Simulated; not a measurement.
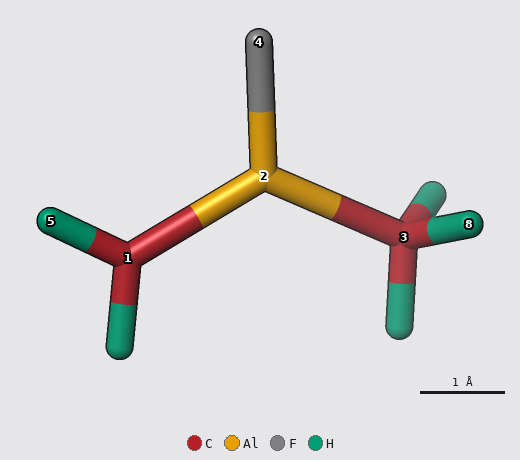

*The structure as given in the input (stick view, seen at a tilt; atoms are numbered from 1 in the order of the input). Sticks mark near contacts.*

Bond lengths as drawn: Al–C 1.92 to 1.94 Å, Al–F 1.66 Å and C–H 1.09 Å.

## Run report: C₂H₅AlF, geometry relaxation

- system: C₂H₅AlF, multiplicity 2, SMILES [CH2][Al]([CH3])[F]
- method: HF/STO-3G, UHF

The geometry comes from this level: PBE0-D4/def2-TZVP. Figures and captions count atoms from 1; the log counts them from 0 in places.

### Input file
```yaml
crystal:
  periodic: [false, false, false]
  atoms:
    - symbol: C
      position_ang: [-0.686400, 1.587500, -0.820000]
    - symbol: Al
      position_ang: [-0.112800, -0.228700, -0.596500]
    - symbol: C
      position_ang: [0.607100, -1.002300, 1.029300]
    - symbol: F
      position_ang: [-0.253200, -1.209400, -1.924700]
    - symbol: H
      position_ang: [-1.086800, 1.989200, -1.748800]
    - symbol: H
      position_ang: [-0.649000, 2.336800, -0.031000]
    - symbol: H
      position_ang: [-0.009300, -1.839800, 1.370600]
    - symbol: H
      position_ang: [1.611200, -1.403400, 0.860100]
    - symbol: H
      position_ang: [0.667900, -0.276300, 1.843700]
basis:
  gaussian:
    orbitals: STO-3G
magnetization:
  spin_polarized: true
  initial_magnetization: 1
hamiltonian:
  xc: hf
relax:
  f_tol: 0.002
output: {orbitals: {seedname: orbitals}}
```

Launched with:
```bash
dft run molecule.yaml --threads 1 --pin off --max-ram 3480MiB --events-out events.jsonl --progress --plain --runs-dir runs
```

### The program's output
```
The last accepted step is kept in runs//last_step.txt (removed where the run ends without a failure and the disk answers)
Functional definition: HF
  name "HF"
  exchange = exact_x
  correlation = 0
401 factors; integrals over basis functions are off by at most 1.2e-5 eV
mean field evaluation 1: about -11284.9954 eV, gradient 1.5e1 eV
mean field evaluation 2: about -11285.0440 eV, gradient 1.5e1 eV
mean field evaluation 4: about -11287.2710 eV, gradient 1.3e0 eV
mean field evaluation 8: about -11287.2979 eV, gradient 1.5e-2 eV
mean field -11287.29789143 eV, -414.8005467047 hartree, gradient 2.5e-5 eV, S^2 0.766051; 0 other end points of the search recorded, 0 dependent functions left out
the calculation of the forces begins
reference -11287.29789143 eV, -414.8005467047 hartree; 20, 19 occupied and 9, 10 virtual orbitals, 401 factors
relax step   1: F+E_penalty+E_count = -11287.29789143 eV  Δ(F+E_penalty+E_count) = +0.000e0 eV  max|allowed force component| = 1.506e0 eV/Å  Δτ_max = 0.0000 Å  (31 SCF iters, accepted)
these checks for a lower state are left out or cut short: starts, cluster_reference, orbital_swaps, neighbouring_geometries, increment
401 factors; integrals over basis functions are off by at most 1.2e-5 eV
mean field -11287.40718731 eV, -414.8045632542 hartree, gradient 5.7e-5 eV, S^2 0.764477; 0 other end points of the search recorded, 0 dependent functions left out
the calculation of the forces begins
reference -11287.40718731 eV, -414.8045632542 hartree; 20, 19 occupied and 9, 10 virtual orbitals, 401 factors
relax step   2: F+E_penalty+E_count = -11287.40718731 eV  Δ(F+E_penalty+E_count) = -1.093e-1 eV  max|allowed force component| = 7.505e-1 eV/Å  Δτ_max = 0.0591 Å  (23 SCF iters, accepted)
these checks for a lower state are left out or cut short: starts, cluster_reference, orbital_swaps, neighbouring_geometries, increment
401 factors; integrals over basis functions are off by at most 1.3e-5 eV
mean field evaluation 16: about -11287.3664 eV, gradient 7.2e-1 eV
mean field -11287.41974482 eV, -414.8050247342 hartree, gradient 5.4e-5 eV, S^2 0.764216; 0 other end points of the search recorded, 0 dependent functions left out
the calculation of the forces begins
reference -11287.41974482 eV, -414.8050247342 hartree; 20, 19 occupied and 9, 10 virtual orbitals, 401 factors
relax step   3: F+E_penalty+E_count = -11287.41974482 eV  Δ(F+E_penalty+E_count) = -1.256e-2 eV  max|allowed force component| = 2.554e-2 eV/Å  Δτ_max = 0.0193 Å  (23 SCF iters, accepted)
these checks for a lower state are left out or cut short: starts, cluster_reference, orbital_swaps, neighbouring_geometries, increment
401 factors; integrals over basis functions are off by at most 1.3e-5 eV
mean field -11287.41987593 eV, -414.8050295523 hartree, gradient 5.8e-5 eV, S^2 0.764235; 0 other end points of the search recorded, 0 dependent functions left out
the calculation of the forces begins
reference -11287.41987593 eV, -414.8050295523 hartree; 20, 19 occupied and 9, 10 virtual orbitals, 401 factors
relax step   4: F+E_penalty+E_count = -11287.41987593 eV  Δ(F+E_penalty+E_count) = -1.311e-4 eV  max|allowed force component| = 4.753e-3 eV/Å  Δτ_max = 0.0047 Å  (25 SCF iters, accepted)
these checks for a lower state are left out or cut short: starts, cluster_reference, orbital_swaps, neighbouring_geometries, increment
401 factors; integrals over basis functions are off by at most 1.3e-5 eV
mean field -11287.41990868 eV, -414.8050307560 hartree, gradient 5.7e-5 eV, S^2 0.764240; 0 other end points of the search recorded, 0 dependent functions left out
the calculation of the forces begins
reference -11287.41990868 eV, -414.8050307560 hartree; 20, 19 occupied and 9, 10 virtual orbitals, 401 factors
relax step   5: F+E_penalty+E_count = -11287.41990868 eV  Δ(F+E_penalty+E_count) = -3.276e-5 eV  max|allowed force component| = 3.199e-3 eV/Å  Δτ_max = 0.0046 Å  (25 SCF iters, accepted)
these checks for a lower state are left out or cut short: starts, cluster_reference, orbital_swaps, neighbouring_geometries, increment
401 factors; integrals over basis functions are off by at most 1.3e-5 eV
mean field evaluation 32: about -11287.3714 eV, gradient 9.0e-5 eV
mean field -11287.41991013 eV, -414.8050308091 hartree, gradient 5.7e-5 eV, S^2 0.764236; 0 other end points of the search recorded, 0 dependent functions left out
the calculation of the forces begins
reference -11287.41991013 eV, -414.8050308091 hartree; 20, 19 occupied and 9, 10 virtual orbitals, 401 factors
relax step   6: F+E_penalty+E_count = -11287.41991013 eV  Δ(F+E_penalty+E_count) = -1.445e-6 eV  max|allowed force component| = 3.148e-3 eV/Å  Δτ_max = 0.0014 Å  (26 SCF iters, accepted)
these checks for a lower state are left out or cut short: starts, cluster_reference, orbital_swaps, neighbouring_geometries, increment
401 factors; integrals over basis functions are off by at most 1.3e-5 eV
mean field -11287.41991095 eV, -414.8050308393 hartree, gradient 5.7e-5 eV, S^2 0.764235; 0 other end points of the search recorded, 0 dependent functions left out
the calculation of the forces begins
reference -11287.41991095 eV, -414.8050308393 hartree; 20, 19 occupied and 9, 10 virtual orbitals, 401 factors
relax step   7: F+E_penalty+E_count = -11287.41991095 eV  Δ(F+E_penalty+E_count) = -8.212e-7 eV  max|allowed force component| = 8.168e-4 eV/Å  Δτ_max = 0.0006 Å  (26 SCF iters, accepted)
```

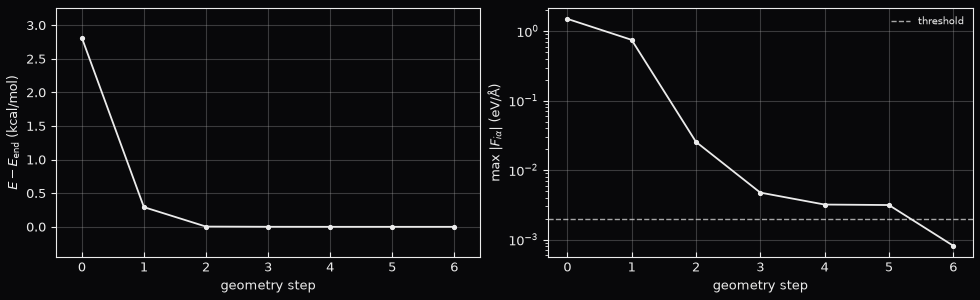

*Progress of the relaxation, step by step (the first geometry is step 0 here and step 1 in the log).*

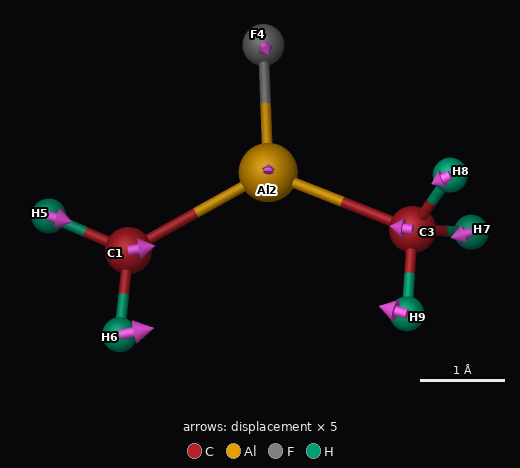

*The starting structure with the displacements as pink arrows, magnified 5 times (ball-and-stick view, seen at a tilt). The two geometries are laid on each other by the best rigid fit.*

The largest move after the best rigid fit is that of H6, 0.085 Å. Largest moves by element: H 0.085 Å, C 0.066 Å, F 0.030 Å, Al 0.022 Å. Distances before and after: C1–Al2 1.918 → 1.868 Å, Al2–F4 1.657 → 1.608 Å, Al2–C3 1.939 → 1.891 Å, C1–H5 1.088 → 1.083 Å. Among the angles that change: C1–Al2–C3 125.9° → 123.6°. After 6 geometry steps the energy has fallen by 2.81 kcal/mol. Largest force component: 1.5 eV/Å at the start, 0.00082 eV/Å at the end. (Atoms are counted from 1 in the order of the input.)

```
401 factors; integrals over basis functions are off by at most 1.3e-5 eV
mean field -11287.41991095 eV, -414.8050308393 hartree, gradient 5.7e-5 eV, S^2 0.764235; 1 other end points of the search recorded, 0 dependent functions left out
the calculation of the forces begins
reference -11287.41991095 eV, -414.8050308393 hartree; 20, 19 occupied and 9, 10 virtual orbitals, 401 factors
Total energy: -11287.41991095 eV, -414.8050308393 hartree
Atom 0 at    -0.662276     1.533534    -0.790344 Å, force     0.000165     0.000069     0.000044 eV/Å
Atom 1 at    -0.113626    -0.242921    -0.612611 Å, force    -0.000817    -0.000274    -0.000046 eV/Å
Atom 2 at     0.585102    -0.968451     0.988364 Å, force     0.000189     0.000224     0.000105 eV/Å
Atom 3 at    -0.246356    -1.202057    -1.896038 Å, force     0.000257    -0.000054    -0.000068 eV/Å
Atom 4 at    -1.063838     1.958855    -1.701972 Å, force     0.000003    -0.000089    -0.000072 eV/Å
Atom 5 at    -0.618305     2.266338     0.005798 Å, force    -0.000068     0.000376     0.000099 eV/Å
Atom 6 at    -0.017380    -1.791059     1.353417 Å, force    -0.000133    -0.000057    -0.000265 eV/Å
Atom 7 at     1.585072    -1.360425     0.849443 Å, force     0.000231    -0.000188     0.000197 eV/Å
Atom 8 at     0.640308    -0.240214     1.786644 Å, force     0.000173    -0.000004     0.000007 eV/Å
Dipole moment:     0.006869     0.093083     0.104751 e Å
```

### Trajectory as extended XYZ (Å, eV, eV/Å), 7 frames, from step=1 to step=7
```
9
Properties=species:S:1:pos:R:3:forces:R:3 step=1 energy=-11287.29789
C    -0.6864    1.5875   -0.8200    0.3305  -0.8955   0.2639
Al   -0.1128   -0.2287   -0.5965   -0.1384  -0.4440  -0.8397
C     0.6071   -1.0023    1.0293   -0.2919   0.2613  -0.6982
F    -0.2532   -1.2094   -1.9247    0.1702   1.0721   1.5061
H    -1.0868    1.9892   -1.7488    0.0875  -0.0998   0.1923
H    -0.6490    2.3368   -0.0310   -0.0201  -0.1470  -0.1957
H    -0.0093   -1.8398    1.3706    0.2822   0.4180  -0.0783
H     1.6112   -1.4034    0.8601   -0.4315   0.2245   0.1495
H     0.6679   -0.2763    1.8437    0.0114  -0.3895  -0.2999
9
Properties=species:S:1:pos:R:3:forces:R:3 step=2 energy=-11287.40719
C    -0.6666    1.5464   -0.7928    0.0655  -0.1984   0.0339
Al   -0.1128   -0.2345   -0.6018   -0.0931  -0.4170  -0.6737
C     0.5891   -0.9737    0.9968   -0.0327   0.0277  -0.0835
F    -0.2489   -1.2046   -1.9060    0.0811   0.5479   0.7505
H    -1.0661    1.9530   -1.7142    0.0004   0.0349   0.0323
H    -0.6274    2.2887   -0.0043   -0.0092  -0.0116  -0.0399
H    -0.0170   -1.7987    1.3525    0.0352   0.0158  -0.0067
H     1.5881   -1.3668    0.8477   -0.0368  -0.0032   0.0154
H     0.6502   -0.2562    1.8049   -0.0103   0.0039  -0.0283
9
Properties=species:S:1:pos:R:3:forces:R:3 step=3 energy=-11287.41974
C    -0.6631    1.5360   -0.7910   -0.0045   0.0084  -0.0075
Al   -0.1132   -0.2386   -0.6072   -0.0014  -0.0255  -0.0252
C     0.5861   -0.9708    0.9896    0.0020   0.0056   0.0116
F    -0.2465   -1.1966   -1.8913   -0.0004  -0.0065  -0.0077
H    -1.0639    1.9537   -1.7064   -0.0012   0.0061   0.0016
H    -0.6222    2.2743   -0.0003    0.0020   0.0082   0.0138
H    -0.0164   -1.7947    1.3512   -0.0095   0.0021   0.0053
H     1.5851   -1.3640    0.8476    0.0087   0.0070  -0.0001
H     0.6428   -0.2457    1.7905    0.0042  -0.0053   0.0082
9
Properties=species:S:1:pos:R:3:forces:R:3 step=4 energy=-11287.41988
C    -0.6627    1.5348   -0.7906   -0.0018   0.0016  -0.0037
Al   -0.1136   -0.2411   -0.6102    0.0008   0.0010   0.0014
C     0.5856   -0.9695    0.9892   -0.0001   0.0021   0.0022
F    -0.2466   -1.1993   -1.8942    0.0001  -0.0048  -0.0033
H    -1.0638    1.9560   -1.7044   -0.0006   0.0039   0.0016
H    -0.6204    2.2709    0.0026    0.0017  -0.0029   0.0029
H    -0.0173   -1.7927    1.3523    0.0014  -0.0024   0.0006
H     1.5852   -1.3617    0.8483    0.0004  -0.0027   0.0007
H     0.6421   -0.2439    1.7897   -0.0019   0.0040  -0.0024
9
Properties=species:S:1:pos:R:3:forces:R:3 step=5 energy=-11287.41991
C    -0.6624    1.5339   -0.7903    0.0001  -0.0009  -0.0018
Al   -0.1135   -0.2426   -0.6122   -0.0014   0.0032   0.0027
C     0.5852   -0.9687    0.9886    0.0004  -0.0007  -0.0013
F    -0.2465   -1.2015   -1.8959    0.0007  -0.0004   0.0004
H    -1.0639    1.9582   -1.7025    0.0004   0.0004   0.0018
H    -0.6187    2.2676    0.0051    0.0005  -0.0028  -0.0006
H    -0.0174   -1.7914    1.3532    0.0010   0.0007  -0.0006
H     1.5852   -1.3608    0.8494   -0.0013  -0.0001   0.0005
H     0.6407   -0.2410    1.7873   -0.0005   0.0007  -0.0010
9
Properties=species:S:1:pos:R:3:forces:R:3 step=6 energy=-11287.41991
C    -0.6623    1.5335   -0.7903   -0.0011  -0.0006   0.0001
Al   -0.1142   -0.2431   -0.6124    0.0031   0.0015  -0.0010
C     0.5851   -0.9685    0.9884   -0.0014  -0.0002   0.0003
F    -0.2463   -1.2020   -1.8961   -0.0008  -0.0004   0.0006
H    -1.0636    1.9589   -1.7021    0.0002  -0.0001   0.0003
H    -0.6183    2.2664    0.0058    0.0001   0.0000  -0.0001
H    -0.0172   -1.7912    1.3535    0.0004  -0.0002   0.0004
H     1.5851   -1.3603    0.8494   -0.0004   0.0000  -0.0005
H     0.6403   -0.2402    1.7867   -0.0001   0.0000   0.0000
9
Properties=species:S:1:pos:R:3:forces:R:3 step=7 energy=-11287.41991
C    -0.6623    1.5335   -0.7903    0.0002   0.0001   0.0000
Al   -0.1136   -0.2429   -0.6126   -0.0008  -0.0003   0.0000
C     0.5851   -0.9685    0.9884    0.0002   0.0002   0.0001
F    -0.2464   -1.2021   -1.8960    0.0003  -0.0001  -0.0001
H    -1.0638    1.9589   -1.7020    0.0000  -0.0001  -0.0001
H    -0.6183    2.2663    0.0058   -0.0001   0.0004   0.0001
H    -0.0174   -1.7911    1.3534   -0.0001  -0.0001  -0.0003
H     1.5851   -1.3604    0.8494    0.0002  -0.0002   0.0002
H     0.6403   -0.2402    1.7866    0.0002   0.0000   0.0000
```

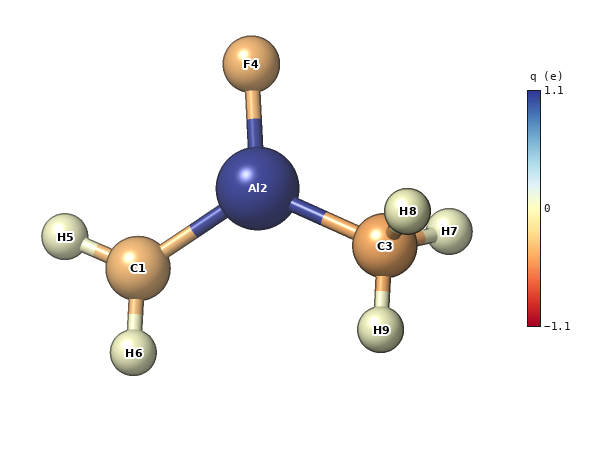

*Mulliken charges, as the colour of each atom (ball-and-stick view, seen at a tilt; atoms are numbered from 1 in the order of the input; Mulliken charges depend strongly on the basis).*

By element: C −0.45 to −0.38, Al +1.08, F −0.39 and H +0.02 to +0.03 e.

### Key numbers

| quantity | value |
| --- | --- |
| outcome | converged |
| total energy | −414.805031 hartree |
| basis functions | 29 |
| largest force | 0.001 eV/Å |
| ⟨S²⟩ | 0.764 |
| SCF solution under orbital rotations | stable |
| HOMO (either spin) | −8.64 eV |
| LUMO (either spin) | 7.39 eV |
| dipole moment | 0.67 D |
| hardware | 1 thread of Arm Neoverse V2, 24 GiB of memory available, shared host |
| wall time | 5.4 s |
| peak memory | 0.1 GiB |
